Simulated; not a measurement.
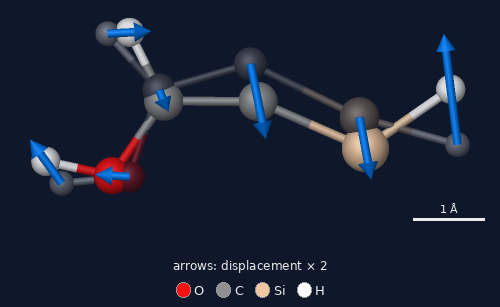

A relaxation of C$_{2}$H$_{3}$OSi (charge +1). The starting structure is drawn faded, the final one solid; blue arrows show the displacements, 2 times their true length. The two geometries are superimposed by the best rigid fit.

Style: ball-and-stick. Shown face on.

Computed with RKS PBE0-D4/def2-TZVP. Settings: force threshold 0.005 eV/Å; at most 200 steps.

Question: Which element moves most?

Answer: Hydrogen: up to 0.80 Å, against 0.55 Å for carbon.

Question: What happened in the run?

Answer: An H atom moves most after the best rigid fit: 0.80 Å. Largest moves by element: H 0.80 Å, C 0.55 Å, Si 0.45 Å, O 0.25 Å. Some distances before and after: C–Si 1.733 → 1.672 Å, H–Si 1.452 → 1.483 Å, C–C 1.358 → 1.347 Å, C–O 1.307 → 1.297 Å. Bond angles that change, for instance: C–Si–H 169.6° → 121.6°, C–C–Si 137.9° → 156.7°, C–O–H 114.5° → 112.4°. After 11 accepted moves (12 points after the start) the energy has fallen by 14.3 kcal/mol. Largest force component: 3.1 eV/Å at the start, 0.00026 eV/Å at the end. The line search rejected the trial step at point 11 of the run, counted from 0. Cost: 37 s on 2 threads of Arm Neoverse V1, on a shared host.
